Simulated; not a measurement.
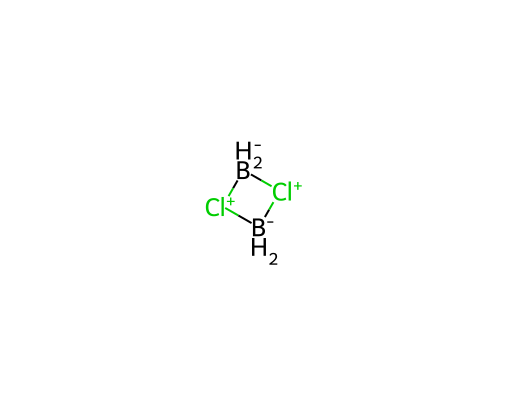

Simulated data, not a measurement (program: the program).

Write the SMILES.

[BH2-]1[Cl+][BH2-][Cl+]1

Give the formula, hydrogens included.

B2Cl2H4.

An optimisation with PBE0-D4/def2-TZVP gave a structure of which point group?

C2v.

Cost: the PBE0-D4/def2-TZVP relaxation behind this (8 atoms in its input) took 39 s on 2 threads of AMD EPYC 7R13. The host was shared, and the program was a development build.
